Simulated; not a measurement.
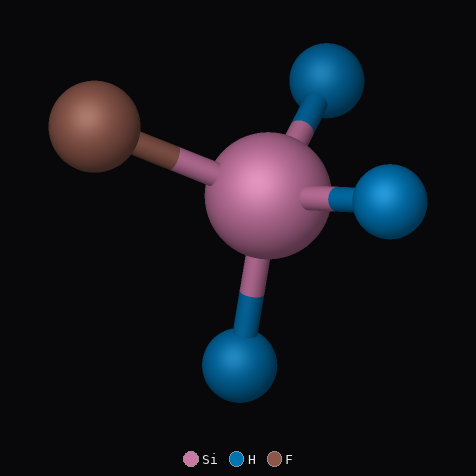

The computed structure is the end point of a PBE0-D4/def2-TZVP optimisation. Method: RKS PBE0-D4/def2-TZVP.

### What is the dipole moment?

1.27 D.

### Give the harmonic zero-point energy at this level.

71.7 kJ/mol.

Cost: the PBE0-D4/def2-TZVP vibrational analysis behind this (5 atoms in its input) took 17 s (wall time) on 2 threads of Intel Xeon Platinum 8259CL. The host was shared with other jobs. The program was a development build.
